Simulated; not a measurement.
# Σ3 (111) boundary in fcc Au with Sn (substitutional): structure and resistance, part 2 of 2

Wanted: what the Σ3 (111) boundary in fcc Au with Sn (substitutional) costs an interconnect.

unnamed code; plane-wave DFT, PBE, PAW files; relaxation of a bicrystal slab with its lowest layers held; PAW set soft_1 (the session's first sound run).

So far. Step 2 (Relaxing the bicrystal): The largest force component on a free atom ends at 0.0095 eV/Å, under the tolerance of 0.03, after 7 steps.

## (3) Transmission across the boundary

This step: plane-wave DFT, PBE, PAW files; ballistic transport by layer matching (Landauer), zero bias; boundary relaxed in a short slab, bulk layers laid on; PAW set soft_1.

System of this step: Σ3 (111) boundary in fcc Au with Sn (substitutional). The cell holds 38 atoms: 37 Au and 1 Sn. Cell: a = 5.768 Å, b = 2.884 Å, c = 51.176 Å, α = 90.0°, β = 90.0°, γ = 120.0°. It derives from Au. Regions: lower grain, 16 atoms (16 Au); boundary, 10 atoms (9 Au and 1 Sn); upper grain, 12 atoms (12 Au). Vacuum lies along c.

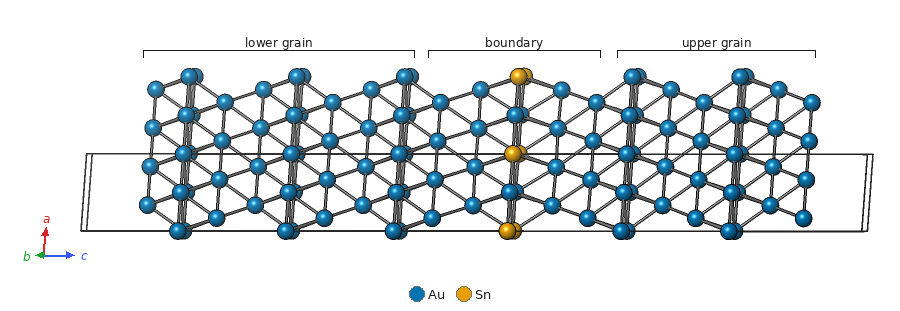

The cell of this step (gold blue, tin orange). 2×1×1 cells are drawn. Some periodic images of atoms are drawn too.

File input.yaml:

```yaml
crystal:
  lattice:
    - [5.7675164608, 0.0, 0.0]
    - [-1.4418791152, 2.4974078859, 0.0]
    - [0.0, 0.0, 51.1762277861]
  atoms:
    - { symbol: Au, position: [-1.6666666666, -6.6666666666, 0.0781612904] }
    - { symbol: Au, position: [-1.1666666666, -6.6666666666, 0.0781612904] }
    - { symbol: Au, position: [-1.5, -6.0, 0.1241705184] }
    - { symbol: Au, position: [-1.0, -6.0, 0.1241705184] }
    - { symbol: Au, position: [-1.3333333333, -5.3333333333, 0.1701797465] }
    - { symbol: Au, position: [-0.8333333333, -5.3333333333, 0.1701797465] }
    - { symbol: Au, position: [-1.1666666666, -4.6666666666, 0.2161889745] }
    - { symbol: Au, position: [-0.6666666666, -4.6666666666, 0.2161889745] }
    - { symbol: Au, position: [-1.0, -4.0, 0.2621982026] }
    - { symbol: Au, position: [-0.5, -4.0, 0.2621982026] }
    - { symbol: Au, position: [-0.8333333333, -3.3333333333, 0.3082074307] }
    - { symbol: Au, position: [-0.3333333333, -3.3333333333, 0.3082074307] }
    - { symbol: Au, position: [-0.6666666666, -2.6666666666, 0.3542166587] }
    - { symbol: Au, position: [-0.1666666666, -2.6666666666, 0.3542166587] }
    - { symbol: Au, position: [-0.5, -2.0, 0.4002258868] }
    - { symbol: Au, position: [0.0, -2.0, 0.4002258868] }
    - { symbol: Au, position: [0.6666666667, 0.6666666667, 0.4462351148] }
    - { symbol: Au, position: [0.1666666667, 0.6666666667, 0.4462351148] }
    - { symbol: Au, position: [0.8304298865, 0.3304298865, 0.4941389927] }
    - { symbol: Au, position: [0.3315416626, 0.3315416626, 0.4949460323] }
    - { symbol: Sn, position: [0.0028940965, 0.0028940965, 0.546180438] }
    - { symbol: Au, position: [0.505210511, 0.005210511, 0.545449535] }
    - { symbol: Au, position: [0.8278635953, 0.3278635953, 0.597894732] }
    - { symbol: Au, position: [0.3302538844, 0.3302538844, 0.5966485893] }
    - { symbol: Au, position: [0.6669388771, 0.6669388771, 0.6460723377] }
    - { symbol: Au, position: [0.1687551496, 0.6687551496, 0.6454943449] }
    - { symbol: Au, position: [-0.4988196533, -1.9988196533, 0.6917925693] }
    - { symbol: Au, position: [0.0011803467, -1.9988196533, 0.6917925693] }
    - { symbol: Au, position: [-0.66548632, -2.66548632, 0.7378017974] }
    - { symbol: Au, position: [-0.16548632, -2.66548632, 0.7378017974] }
    - { symbol: Au, position: [-0.8321529867, -3.3321529867, 0.7838110255] }
    - { symbol: Au, position: [-0.3321529867, -3.3321529867, 0.7838110255] }
    - { symbol: Au, position: [-0.9988196533, -3.9988196533, 0.8298202535] }
    - { symbol: Au, position: [-0.4988196533, -3.9988196533, 0.8298202535] }
    - { symbol: Au, position: [-1.16548632, -4.66548632, 0.8758294816] }
    - { symbol: Au, position: [-0.66548632, -4.66548632, 0.8758294816] }
    - { symbol: Au, position: [-1.3321529867, -5.3321529867, 0.9218387096] }
    - { symbol: Au, position: [-0.8321529867, -5.3321529867, 0.9218387096] }
kpoints:
  mp_grid: { grid: [10, 10, 1] }
hamiltonian:
  xc: pbe
  pseudopotentials: { kind: paw, paw: { folder: soft_1 } }
scf:
  occupations: { method: fermi_dirac, width: 0.1 }
output:
  transmission:
    leads: [[10, 12], [28, 30]]
    kmesh: [26, 26]
    e_range: [-0.1, 0.1]
    de: 0.05
  write_potential: true
  write_density: true
  volumetric_format: npy
  elf: true
```

The run is started by

```console
> dft run input.yaml --threads 4 --pin off --max-ram 15360MiB --backend cpu --events-out ev --progress --plain --runs-dir out
```

Numbers of over 12 decimals in the logs are rounded to 6 here.

The program printed:

```text
[...]
Crystal: 38 atoms, lattice volume = 737.134 Å³
Basis set: ecut = 420 eV, 14467 PW (Γ)
Bands: 431, of which v1, the nominal top of the filled ones, is band 359 counted from 1 (358 counted from 0)
Symmetry: 2 space group operations
[...]
k-points: 36 of 100 (time reversal used)
[...]
SCF iter   1: F=—  HF=-492626.699676 eV  |F-HF|=—  |Δ(HF+E_count)|=         —  Δρ=6.35e-2  dr2=3.98e1  ethr=3.10e-3  ⟨swp⟩=5.0  Hψ=48837  notcnv=0  defer=1377
[...]
SCF iter  10: F=-492617.035186 eV  HF=-492617.035186 eV  |F-HF|=4.89e-9  |Δ(HF+E_count)|=   2.40e-8  Δρ=1.18e-6  dr2=1.42e-8  ethr=1.39e-11  ⟨swp⟩=12.5  Hψ=69743  notcnv=0
SCF 1 converged in 10 iterations: F = -492617.035186 eV  dr2 = 1.42e-8
[...]
transmission: 767 of 7644 steps passed
transmission: 1531 of 7644 steps passed
[...]
transmission: 7644 of 7644 steps passed
WARN: The output density's exchange-correlation potential varies sharply where the density is thin. Do not read a vacuum level from v_tot or v_xc, or from such a field of the output density. On a cell that repeats whose density bears no net charge and no dipole along the vacuum's axis use v_es (v_loc + v_h of the components); under efield.dipole_correction with no amplitude use v_es + v_field, which holds any externa [...]
SCF converged after 10 iterations
Free energy (F): -492617.035186 eV
[...]
Internal energy: -492616.650722 eV  (E = F + TS)
E sigma→0 (E₀):  -492616.842954 eV
Entropy (-TS):   -0.384464 eV (-10.117 meV/atom)
Fermi energy:    17.443955 eV
[...]
--- Band table (eV; the first three rows and the last of 36) ---
  k-point 0: bands = [... 355 lower, 15.9393, 15.9400, 16.4855, 16.7376, 16.9151, 17.0331, 17.0781, 17.2892, ... 68 higher]
  k-point 1: bands = [... 355 lower, 16.6713, 17.0128, 17.0536, 17.0982, 17.2511, 17.3360, 17.4443, 17.5525, ... 68 higher]
  k-point 2: bands = [... 355 lower, 17.1948, 17.2529, 17.2752, 17.3486, 17.4169, 17.5815, 17.7035, 17.8169, ... 68 higher]
  k-point 35: bands = [... 355 lower, 18.0349, 18.2238, 18.2779, 18.6532, 18.6875, 18.8924, 18.9908, 19.4362, ... 68 higher]
--- Transmission ---
  basis      : 125 plane waves across, 39 finite elements along
  points     : 196, standing for a mesh of 26 x 26
  energies   : 5 from -0.100000 to 0.100000 eV about the Fermi level, 0.050000 eV apart; the leads are filled to 0.000000 eV, and channels, transmission and decay are at 0.000000 eV
  crystal 0  : Au2, at the sites [10, 12], period 2.3546 Å, over 21.19 Å; its Hamiltonian steps by up to 6.2 meV
    offset         : up to 0.0000 Å between an atom of the period and one for which it stands
    channels       : 1.602071e0 a spin
    conductance    : none, the energies end too early or step too widely for 300 K: set another output.transmission.e_range or a lower de, or, where they end at an eighth of basis.ecutwfc, a higher one
[...]
channels       : 1.602071e0 a spin
[...]
junction   : crystal 0 to crystal 1, 13.90 to 39.63 Å
    transmission   : 1.192745e0 a spin
[...]
```

It took 23 min on 4 threads of Arm Neoverse V1, shared host; peak memory 14 GiB.

Numbers from this step:

```
free energy                                    : -492617.0352 eV
energy at zero smearing                        : -492616.8430 eV
Fermi energy                                   : 17.44 eV
cell area                                      : 14.40 Å²
transmission per spin nearest the Fermi level  : 1.193
open channels per spin nearest the Fermi level : 1.602
open channels per spin, upper lead             : 1.602
step of the lead's potential                   : 6.2 meV
step of the upper lead's potential             : 17.9 meV
```

Per spin. Table of transmission, zone mean by energy, zero at the Fermi level:

```tsv
energy (eV)	transmission, zone mean
-0.1000	1.17
-0.0500	1.18
0.0000	1.19
0.0500	1.21
0.1000	1.21
```

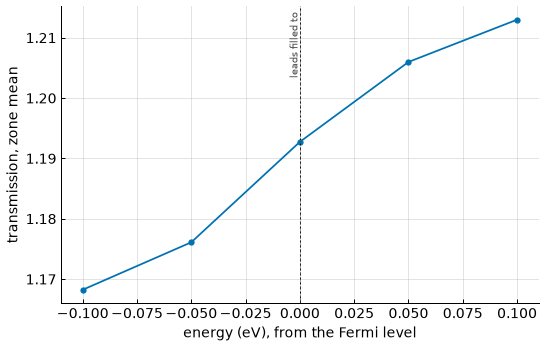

Transmission, zone mean, plotted against energy.

Per spin. Table of open channels, zone mean, lead = upper lead by energy, zero at the Fermi level:

```tsv
energy (eV)	open channels, zone mean, lead = upper lead
-0.1000	1.57
-0.0500	1.57
0.0000	1.60
0.0500	1.61
0.1000	1.60
```

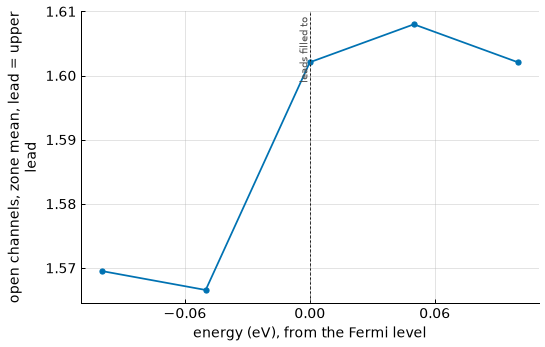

Open channels, zone mean, lead = upper lead against energy.

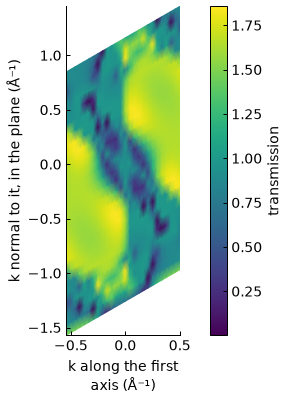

Transmission over k1 and k2. At 0.0000 eV from the Fermi level.

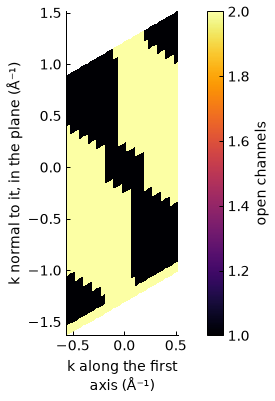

Open channels over k1 and k2. At 0.0000 eV from the Fermi level.

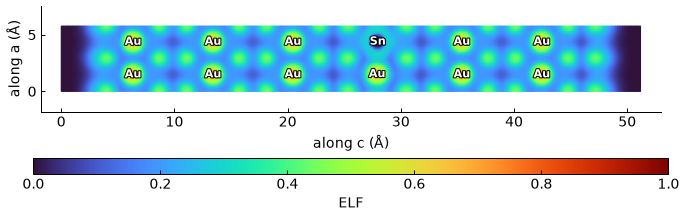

ELF in the ca plane at fractional y = 0.000, with atoms of Au and Sn within 0.2 Å of it. It is the smooth field of the valence electrons, not physical close to the nuclei. The map starts off the cell's origin, so that atoms lie inside it.

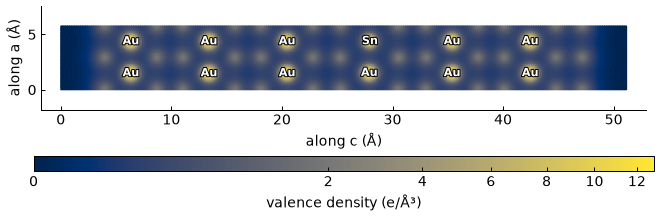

Valence density in the ca plane at fractional y = 0.000, with atoms of Au and Sn within 0.2 Å of it. It is the smooth field of the valence electrons, not physical close to the nuclei. The map starts off the cell's origin, so that atoms lie inside it. The colour scale is stretched toward low values.

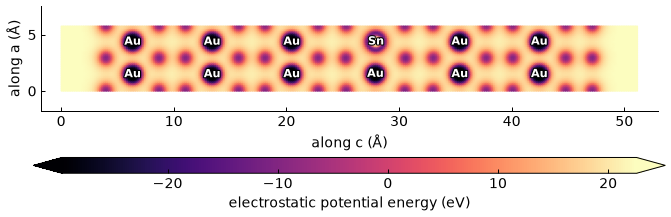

Electrostatic potential energy in the ca plane at fractional y = 0.000, with atoms of Au and Sn within 0.2 Å of it. With pseudopotentials it is smooth inside the atoms' cores, unlike the true potential. The map starts off the cell's origin, so that atoms lie inside it.

Over the solved energies the transmission per spin lies between 1.17 and 1.21, out of 1.59 channels of the lead on average (up to 1.61).

## (4) Specific resistance

This step: plane-wave DFT, PBE, PAW files; ballistic transport by layer matching (Landauer), zero bias; specific resistance of the boundary; PAW set soft_1.

Numbers from this step:

```
area resistance                      : 0.3912 fΩ m²
T over the leads' mean channel count : 0.7494
```

Averaged over the energies near the Fermi level, 74.9 % of the channels pass, which makes 0.391 fΩ m².

By hand, with T and the leads' channels N averaged over the energies near the Fermi level: RA = A (h/2e²)(1/T − ½[1/N₁ + 1/N₂]) = 14.40×10⁻²⁰ m² × 12 906 Ω × (1/1.191 − ½[1/1.590 + 1/1.590]) = 0.391 fΩ m².

## (5) Outcome

```json
{"specific resistance of the boundary": "0.391 fΩ m²", "share of channels that pass": "0.749"}
```

In words: The boundary has a specific resistance of 0.39 fΩ m². The boundary reflects 25 % of the channels; 0.39 fΩ m² is 3.9×10⁻¹² Ω·cm². That equals the resistance of 17 nm of bulk Au at 300 K (measured 2.271 µΩ cm, CRC Handbook of Chemistry and Physics, 84th ed., 2003, Electrical Resistivity of Pure Metals). One Sn in 14.4 Å² of boundary is a high coverage. One starting structure was relaxed; another shift or atom count at the boundary may lie lower. Spin-orbit coupling is left out, which matters for Au.

[Logs are printed without paths, hosts, clocks, repeated set-up lines and the standing remarks that a program may print on its own settings, such as how far it seeks lower states.]

[Hosts, paths, dates, database ids (printed as entryN), source tags and the programs' standing remarks are cut or masked in the printed files.]
